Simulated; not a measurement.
# Molecular dynamics, with input and output: TiC18 (part 1 of 5)

TiC18 (slab, 19 atoms in the cell), computed with DFT PBEsol, scalar-relativistic, plane waves, PAW, PAW set soft_1, spin-polarised.

One setting was made poor on purpose. It belongs to a series of runs on one base structure; here: dynamics from the start. Figures and captions count atoms from 1; the log counts them from 0 in places.

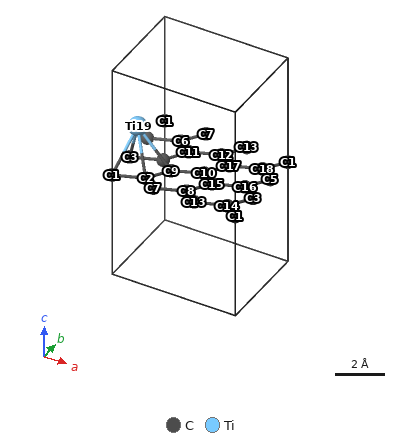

Fig. 1: The input geometry (ball-and-stick view of the cell of the calculation, with the vacuum cut short, seen slightly off an axis; atoms are numbered from 1 in the order of the input). An atom can appear more than once, as a periodic image.

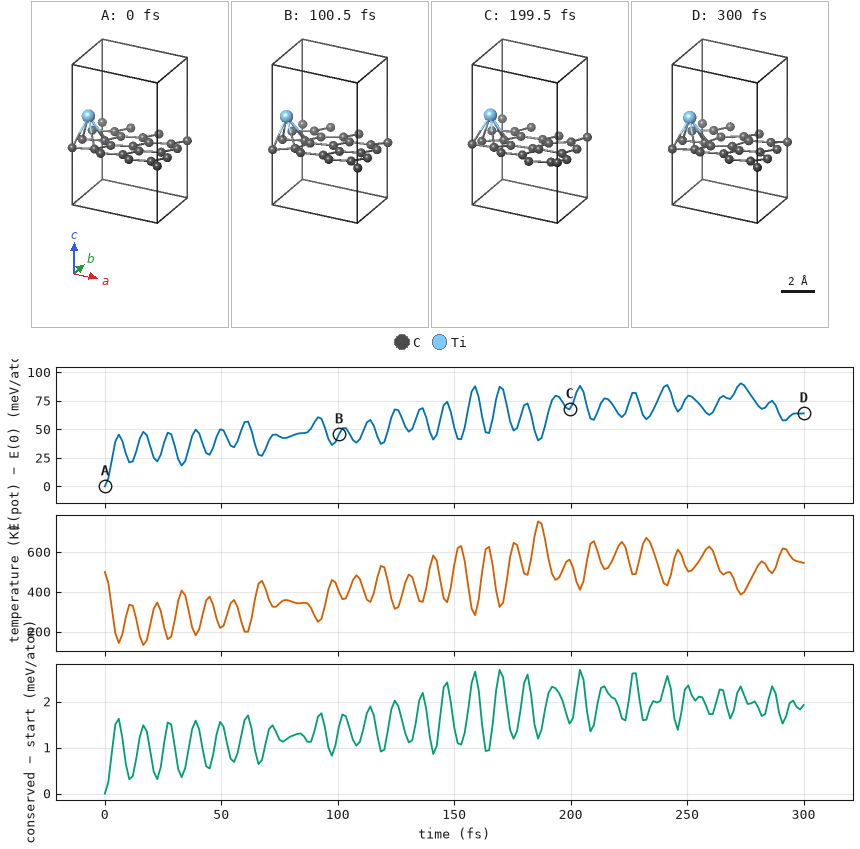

Fig. 2: Frames of the molecular dynamics (ball-and-stick, simulation cell, with the vacuum cut short, seen slightly off an axis) above the curves, on which the letters mark them. The trajectory kept here has 201 frames over 300 fs. The temperature starts at 500 K, ranges from 132 to 754 K and averages 536 K over the second half. The potential energy ends 64.0 meV/atom above its first value. The conserved quantity stays within 2.7 meV/atom. With the common drift removed, the root-mean-square displacement is 0.09 Å, and Ti19 has moved furthest (0.16 Å).

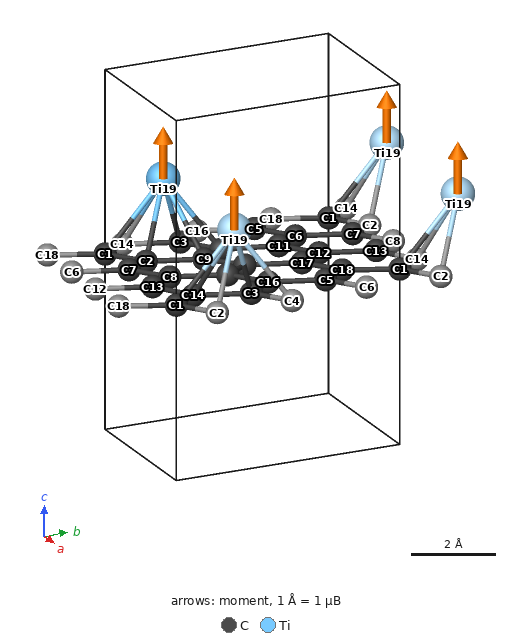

Fig. 3: Magnetic moments of the sites as orange arrows (ball-and-stick view of the cell of the calculation, with the vacuum cut short, seen slightly off an axis; neighbours outside the cell are drawn fainter; atoms are numbered from 1 in the order of the input); small moments hardly show. The run is collinear, so the axis drawn is arbitrary. Site moments: Ti19 (1.28 μB). They are counted near the atoms and needn't add up to the moment of the cell.

The input that produced these results follows, with the program's output.

### Input file
```yaml
accuracy: low
crystal:
  lattice:
    - [7.398, 0.0, 0.0]
    - [-3.699, 6.406856, 0.0]
    - [0.0, 0.0, 11.0]
  atoms:
    - { symbol: C, position: [-0.00141506, 0.00145742, 0.0910832] }
    - { symbol: C, position: [0.2220588, 0.11319118, 0.09109141] }
    - { symbol: C, position: [-0.00142281, 0.33672458, 0.09074359] }
    - { symbol: C, position: [0.22203897, 0.44845201, 0.09081699] }
    - { symbol: C, position: [-0.00142967, 0.6690659, 0.09406677] }
    - { symbol: C, position: [0.22207951, 0.78082331, 0.09408675] }
    - { symbol: C, position: [0.33349614, 0.00176971, 0.09417157] }
    - { symbol: C, position: [0.55442429, 0.11316653, 0.09416418] }
    - { symbol: C, position: [0.33379998, 0.33669454, 0.09104285] }
    - { symbol: C, position: [0.55669165, 0.44813032, 0.09416739] }
    - { symbol: C, position: [0.33350208, 0.67130823, 0.09401531] }
    - { symbol: C, position: [0.55446428, 0.78080292, 0.09415144] }
    - { symbol: C, position: [0.66395048, 0.00176121, 0.09412586] }
    - { symbol: C, position: [0.88683397, 0.11322887, 0.09096704] }
    - { symbol: C, position: [0.66618433, 0.33667268, 0.09411278] }
    - { symbol: C, position: [0.88713837, 0.4481227, 0.09395004] }
    - { symbol: C, position: [0.6662218, 0.66905375, 0.09420282] }
    - { symbol: C, position: [0.88713784, 0.77858157, 0.0941749] }
    - { symbol: Ti, position: [0.11018354, 0.22540966, 0.25304709], spin: 1.44 }
magnetization:
  spin_polarized: true
basis:
  ecutwfc: 250.0
kpoints:
  mp_grid: { grid: [2, 2, 1] }
hamiltonian:
  xc: pbesol
  pseudopotentials: { kind: paw, paw: { folder: soft_1 } }
scf:
  occupations: { method: fermi_dirac, width: 0.05 }
  lower_state_search: "off"
  max_iter: 57
md:
  timestep: 1.5
  n_steps: 200
  ensemble: nvt_nose_hoover
  temperature: 500.0
  initial_velocities: maxwell_boltzmann
  seed: 824715
  nose_hoover: { tau: 50.0, chain_length: 3 }
```

Launched with:
```bash
dft run input.yaml --threads 2 --pin off --max-ram 5120MiB --backend cpu --events-out ev --progress --plain --runs-dir out
```

### Log
```
Warning: md: disabling space-group detection — thermal motion breaks the input geometry's symmetry, so no spatial operation reduces the k-mesh or symmetrises the density; time reversal is kept, so that k and −k are solved as one point where they differ and the mesh holds both, and exact exchange and, on two spinor components, a DFT+U term hold to it where the run has them: on two components no moment then forms, and a state that bears one, which a typed moment (crystal.atoms[].spin; refused beside efield: under a hybrid functional) reaches, can lie lower, under hf by electronvolts; crystal.symmetry.detect: false (a key that needs symmetry detection or time reversal refuses this as the deck is read) with time_reversal: false beside it drops time reversal too
Warning: basis.ecutwfc = 250 eV is below the records' recommended 420 eV, and the density's cutoff is lower with it unless basis.ecutrho_ratio is high enough to keep the records' density cutoff: compare with a run at a higher cutoff
Warning: [file] the record states the generating functional pbe (its physics header spells it `PBE`), which answers neither for hamiltonian.xc's functional nor for the pbesol family's — results may be inconsistent (PPs are generated against a specific XC)
Warning: [file] the record states the generating functional pbe (its physics header spells it `PBE`), which answers neither for hamiltonian.xc's functional nor for the pbesol family's — results may be inconsistent (PPs are generated against a specific XC)
Engine: dft, x86_64-unknown-linux-gnu
Pseudopotentials: kind: paw
Pseudopotential: C, paw, valence charge 4, recommended cutoff 420 eV (normal), [file]
Pseudopotential: Ti, paw, valence charge 12, recommended cutoff 420 eV (normal), [file]
Functional definition: PBEsol
  exchange = pbesol_x
  correlation = pbesol_c
Crystal: 19 atoms, lattice volume = 521.377 Å³
Basis set: ecut = 250 eV, 4661 PW (Γ), exchange–correlation on 80×80×120 points (8 copies of the dense FFT grid, shifted against one another)
Bands: 62, of which v1, the nominal top of the filled ones, is band 42 counted from 1 (41 counted from 0)
Symmetry: 1 space group operations
k-points: 4
Non-local potential: C, projectors of the file, l = 0: 2, l = 1: 2, l = 2: 1
Non-local potential: Ti, projectors of the file, l = 0: 3, l = 1: 2, l = 2: 3, l = 3: 1
PAW form: soft (Blöchl's): semilocal exchange-correlation on the pseudo side does not see the compensation charge
PAW frozen core: C, regenerated for the run's functional, and the local potential with it (the file was generated under x = pbe(κ = 0.804, μ = 0.2195149727645171), c = pbe(β = 0.06672455060314922))
PAW frozen core: Ti, regenerated for the run's functional, and the local potential with it (the file was generated under x = pbe(κ = 0.804, μ = 0.2195149727645171), c = pbe(β = 0.06672455060314922))
PAW one-centre angular grid: C, 110 points (default); XC on 64 Gauss nodes
PAW one-centre angular grid: Ti, 590 points (default); XC on 64 Gauss nodes
Initial density: superposition of atomic densities (neutral atoms: chi_scale 0, normalization atom)
Starting moments: Σ|m| = 1.44 μB on 1 of 19 sites
Initial wavefunctions: pseudopotential atomic-orbital guess
Functional: x = pbesol(κ = 0.804, μ = 0.12345679012345678), c = pbesol(β = 0.046)
SCF iter   1: F=—  HF=-6914.864886 eV  |F-HF|=—  |Δ(HF+E_count)|=         —  Δρ=4.71e-2 (↑4.71e-2 ↓3.64e-2)  dr2=5.11e1  dr2_m=1.14e0  M=0.139 μB ∫|m|=0.383 μB  β_m=0.30  ethr=3.10e-3  ⟨swp⟩=12.0  Hψ=3310  notcnv=0  defer=45
preconditioner: auto → Resta (q_TF=auto, 2.013 Å⁻¹)  ε∞=1.9  [insulator: Δε(μ)=0.259 eV  Ē_g=14.622 eV  σ=0.050 eV  W_gap=0.85  n_scr=72 (ndim 8)  ℏωp=13.8 eV  f_vac=0.568  D(μ)=2.74/eV (n_scr^D=2)  ε∞_Penn≈1.9  vacuum switching on, ρ_ref=1.6e-2 e/Å³]
spin=Collinear: Resta preconditioning applied to the charge; magnetization (m = ρ↑ − ρ↓) channel mixes plain (no charge-response kernel on spin).
SCF iter   2: F=—  HF=-6910.029919 eV  |F-HF|=—  |Δ(HF+E_count)|=    4.83e0  Δρ=5.19e-2 (↑5.19e-2 ↓3.87e-2)  dr2=7.31e1  dr2_m=3.24e-1  M=1.974 μB ∫|m|=2.180 μB  β_m=1.00  ethr=3.10e-3  ⟨swp⟩=3.8  Hψ=1148  notcnv=0  defer=88
preconditioner: auto → LDOS  [metal: Δε(μ)=0.071 eV  Ē_g=13.742 eV  σ=0.050 eV  W_gap=0.34  n_scr=72 (ndim 8)  ℏωp=14.2 eV  f_vac=0.578  D(μ)=8.94/eV (n_scr^D=42)]
spin=Collinear: LDOS preconditioning applied to the charge; magnetization (m = ρ↑ − ρ↓) channel mixes plain (no charge-response kernel on spin).
SCF iter   3: F=—  HF=-6904.570839 eV  |F-HF|=—  |Δ(HF+E_count)|=    5.46e0  Δρ=2.45e-2 (↑2.45e-2 ↓1.89e-2)  dr2=1.10e1  dr2_m=1.77e-1  M=2.024 μB ∫|m|=2.280 μB  β_m=1.00  ethr=3.10e-3  ⟨swp⟩=3.1  Hψ=1026  notcnv=0  defer=93
SCF iter   4: F=—  HF=-6901.501684 eV  |F-HF|=—  |Δ(HF+E_count)|=    3.07e0  Δρ=9.11e-3 (↑9.11e-3 ↓5.65e-3)  dr2=1.83e0  dr2_m=3.98e-2  M=2.626 μB ∫|m|=2.740 μB  β_m=1.00  ethr=3.10e-3  ⟨swp⟩=6.8  Hψ=1150  notcnv=0  defer=82
SCF iter   5: F=—  HF=-6901.473448 eV  |F-HF|=—  |Δ(HF+E_count)|=   2.82e-2  Δρ=3.97e-3 (↑3.97e-3 ↓2.88e-3)  dr2=1.39e-1  dr2_m=2.30e-2  M=2.946 μB ∫|m|=2.990 μB  β_m=0.30  ethr=2.18e-3  ⟨swp⟩=2.9  Hψ=659  notcnv=0  defer=78
SCF iter   6: F=—  HF=-6901.530378 eV  |F-HF|=—  |Δ(HF+E_count)|=   5.69e-2  Δρ=2.20e-3 (↑1.95e-3 ↓2.20e-3)  dr2=7.66e-2  dr2_m=6.67e-3  M=2.828 μB ∫|m|=2.892 μB  β_m=1.00  ethr=1.66e-4  ⟨swp⟩=4.1  Hψ=726  notcnv=0  defer=78
SCF iter   7: F=—  HF=-6901.581514 eV  |F-HF|=—  |Δ(HF+E_count)|=   5.11e-2  Δρ=8.70e-4 (↑8.70e-4 ↓6.36e-4)  dr2=9.95e-3  dr2_m=1.46e-3  M=2.923 μB ∫|m|=2.983 μB  β_m=0.30  ethr=9.12e-5  ⟨swp⟩=4.4  Hψ=825  notcnv=0  defer=78
SCF iter   8: F=—  HF=-6901.590969 eV  |F-HF|=—  |Δ(HF+E_count)|=   9.46e-3  Δρ=4.90e-4 (↑3.81e-4 ↓4.90e-4)  dr2=4.88e-3  dr2_m=4.01e-4  M=2.899 μB ∫|m|=2.965 μB  β_m=1.00  ethr=1.18e-5  ⟨swp⟩=3.5  Hψ=932  notcnv=0  defer=78
SCF iter   9: F=—  HF=-6901.593273 eV  |F-HF|=—  |Δ(HF+E_count)|=   2.30e-3  Δρ=2.67e-4 (↑2.67e-4 ↓2.60e-4)  dr2=7.09e-4  dr2_m=1.45e-4  M=2.888 μB ∫|m|=2.957 μB  β_m=0.30  ethr=5.81e-6  ⟨swp⟩=3.4  Hψ=727  notcnv=0  defer=78
SCF iter  10: F=—  HF=-6901.594769 eV  |F-HF|=—  |Δ(HF+E_count)|=   1.50e-3  Δρ=2.71e-4 (↑2.71e-4 ↓1.00e-4)  dr2=5.49e-4  dr2_m=1.24e-4  M=2.908 μB ∫|m|=2.976 μB  β_m=0.30  ethr=8.44e-7  ⟨swp⟩=2.8  Hψ=837  notcnv=0  defer=78
Mixer restart at iter 10: flushing history
spin-set hold released at iteration 10 (site moments contracting): the magnetisation degrees of freedom join the quasi-Newton model from the next iteration; the mixer history was flushed
SCF iter  11: F=—  HF=-6901.595077 eV  |F-HF|=—  |Δ(HF+E_count)|=   3.09e-4  Δρ=8.80e-5 (↑7.83e-5 ↓8.80e-5)  dr2=1.30e-4  dr2_m=2.46e-5  M=2.908 μB ∫|m|=2.977 μB  β_m=0.43  ethr=6.53e-7  ⟨swp⟩=2.1  Hψ=636  notcnv=0  defer=79
SCF iter  12: F=—  HF=-6901.595295 eV  |F-HF|=—  |Δ(HF+E_count)|=   2.18e-4  Δρ=6.79e-5 (↑6.79e-5 ↓5.69e-5)  dr2=1.33e-4  dr2_m=1.34e-5  M=2.912 μB ∫|m|=2.982 μB  β_m=0.72  ethr=1.55e-7  ⟨swp⟩=2.6  Hψ=605  notcnv=0  defer=79
SCF iter  13: F=—  HF=-6901.595097 eV  |F-HF|=—  |Δ(HF+E_count)|=   1.98e-4  Δρ=7.48e-5 (↑7.48e-5 ↓3.08e-5)  dr2=1.81e-4  dr2_m=3.16e-6  M=2.914 μB ∫|m|=2.986 μB  β_m=0.78  ethr=1.55e-7  ⟨swp⟩=3.2  Hψ=782  notcnv=0  defer=79
SCF iter  14: F=—  HF=-6901.595361 eV  |F-HF|=—  |Δ(HF+E_count)|=   2.64e-4  Δρ=3.65e-5 (↑3.65e-5 ↓3.56e-5)  dr2=3.55e-5  dr2_m=1.03e-6  M=2.909 μB ∫|m|=2.981 μB  β_m=0.65  ethr=1.55e-7  ⟨swp⟩=2.1  Hψ=676  notcnv=0  defer=79
SCF iter  15: F=—  HF=-6901.595559 eV  |F-HF|=—  |Δ(HF+E_count)|=   1.98e-4  Δρ=2.40e-5 (↑2.40e-5 ↓2.26e-5)  dr2=2.85e-6  dr2_m=2.37e-6  M=2.907 μB ∫|m|=2.979 μB  β_m=0.82  ethr=4.23e-8  ⟨swp⟩=2.1  Hψ=801  notcnv=0  defer=79
SCF iter  16: F=—  HF=-6901.595612 eV  |F-HF|=—  |Δ(HF+E_count)|=   5.28e-5  Δρ=1.52e-5 (↑1.52e-5 ↓3.18e-6)  dr2=3.05e-6  dr2_m=2.27e-7  M=2.907 μB ∫|m|=2.979 μB  β_m=0.83  ethr=3.39e-9  ⟨swp⟩=3.2  Hψ=859  notcnv=0  defer=79
SCF iter  17: F=—  HF=-6901.595619 eV  |F-HF|=—  |Δ(HF+E_count)|=   6.83e-6  Δρ=5.90e-6 (↑5.90e-6 ↓3.84e-6)  dr2=9.81e-7  dr2_m=1.48e-8  M=2.907 μB ∫|m|=2.979 μB  β_m=0.71  ethr=3.39e-9  ⟨swp⟩=2.0  Hψ=640  notcnv=0  defer=79
iter 18 did not close the SCF: its close was put off for a magnetic moment that had not settled (scf_convergence_deferred on its scf_iter line)
SCF iter  18: F=-6901.595620 eV  HF=-6901.595620 eV  |F-HF|=4.75e-7  |Δ(HF+E_count)|=   1.31e-6  Δρ=1.83e-6 (↑1.83e-6 ↓1.22e-6)  dr2=7.76e-8  dr2_m=6.65e-9  M=2.907 μB ∫|m|=2.979 μB  β_m=0.86  ethr=1.19e-10  ⟨swp⟩=3.1  Hψ=1677  notcnv=0
SCF iter  19: F=-6901.595620 eV  HF=-6901.595620 eV  |F-HF|=1.35e-8  |Δ(HF+E_count)|=   4.93e-7  Δρ=9.19e-7 (↑9.19e-7 ↓7.67e-7)  dr2=2.62e-8  dr2_m=1.28e-9  M=2.907 μB ∫|m|=2.979 μB  ethr=9.24e-11  ⟨swp⟩=1.8  Hψ=1522  notcnv=0
SCF 1 converged in 19 iterations: F = -6901.595620 eV  dr2 = 2.62e-8
  greatest PAW one-centre occupation: 1.004 electrons in one spin orbital (limit 2), on the Ti atom at site 18 (counted from 0), in its partial waves of l = 1
md step     0: t =     0.00 fs  T =   500.0 K  F+E_penalty+E_count = -6901.59562041 eV  E_kin = 1.163340 eV  conserved = -6900.43228042 eV  (19 SCF iters)
Initial density: handed on by an earlier stage of this run
Starting moments: Σ|m| = 1.44 μB on 1 of 19 sites; this step starts from the density that it was given
Initial wavefunctions: those handed on with the density
[...]
preconditioner: auto → Resta (q_TF=auto, 2.013 Å⁻¹)  ε∞=2.2  [insulator: Δε(μ)=0.140 eV  Ē_g=12.907 eV  σ=0.050 eV  W_gap=0.59  n_scr=72 (ndim 8)  ℏωp=14.2 eV  f_vac=0.610  D(μ)=5.05/eV (n_scr^D=22)  ε∞_Penn≈2.2  vacuum switching on, ρ_ref=1.2e-2 e/Å³]
spin=Collinear: Resta preconditioning applied to the charge; magnetization (m = ρ↑ − ρ↓) channel mixes plain (no charge-response kernel on spin).
md step     1: t =     1.50 fs  T =   445.3 K  F+E_penalty+E_count = -6901.46352902 eV  E_kin = 1.035970 eV  conserved = -6900.42758465 eV  (10 SCF iters)
[... from here on the SCF iterations and repeated set-up lines of each step are left out, up to the last step ...]
md step     2: t =     3.00 fs  T =   316.7 K  F+E_penalty+E_count = -6901.15209971 eV  E_kin = 0.736967 eV  conserved = -6900.41536826 eV  (10 SCF iters)
md step     3: t =     4.50 fs  T =   192.0 K  F+E_penalty+E_count = -6900.84969888 eV  E_kin = 0.446669 eV  conserved = -6900.40377477 eV  (9 SCF iters)
md step     4: t =     6.00 fs  T =   143.0 K  F+E_penalty+E_count = -6900.73255038 eV  E_kin = 0.332665 eV  conserved = -6900.40138947 eV  (9 SCF iters)
md step     5: t =     7.50 fs  T =   185.5 K  F+E_penalty+E_count = -6900.83790845 eV  E_kin = 0.431512 eV  conserved = -6900.40915508 eV  (9 SCF iters)
md step     6: t =     9.00 fs  T =   272.5 K  F+E_penalty+E_count = -6901.04898554 eV  E_kin = 0.634086 eV  conserved = -6900.42001467 eV  (9 SCF iters)
md step     7: t =    10.50 fs  T =   335.2 K  F+E_penalty+E_count = -6901.19737210 eV  E_kin = 0.779839 eV  conserved = -6900.42635717 eV  (12 SCF iters)
md step     8: t =    12.00 fs  T =   330.2 K  F+E_penalty+E_count = -6901.18006993 eV  E_kin = 0.768342 eV  conserved = -6900.42510601 eV  (11 SCF iters)
md step     9: t =    13.50 fs  T =   262.9 K  F+E_penalty+E_count = -6901.01150536 eV  E_kin = 0.611616 eV  conserved = -6900.41777954 eV  (12 SCF iters)
md step    10: t =    15.00 fs  T =   178.4 K  F+E_penalty+E_count = -6900.80219324 eV  E_kin = 0.414970 eV  conserved = -6900.40892172 eV  (11 SCF iters)
md step    11: t =    16.50 fs  T =   132.5 K  F+E_penalty+E_count = -6900.68745072 eV  E_kin = 0.308206 eV  conserved = -6900.40405721 eV  (11 SCF iters)
md step    12: t =    18.00 fs  T =   156.1 K  F+E_penalty+E_count = -6900.74154720 eV  E_kin = 0.363216 eV  conserved = -6900.40651294 eV  (11 SCF iters)
md step    13: t =    19.50 fs  T =   234.5 K  F+E_penalty+E_count = -6900.92699466 eV  E_kin = 0.545575 eV  conserved = -6900.41475556 eV  (10 SCF iters)
```

Timing: the PBEsol dynamics run behind this (19 atoms in its input) needed 10 min of wall time on 2 threads of Intel Xeon 6975P-C (Granite Rapids), with a peak memory of 0.61 GiB. The host was shared with other jobs. The program was a development build.
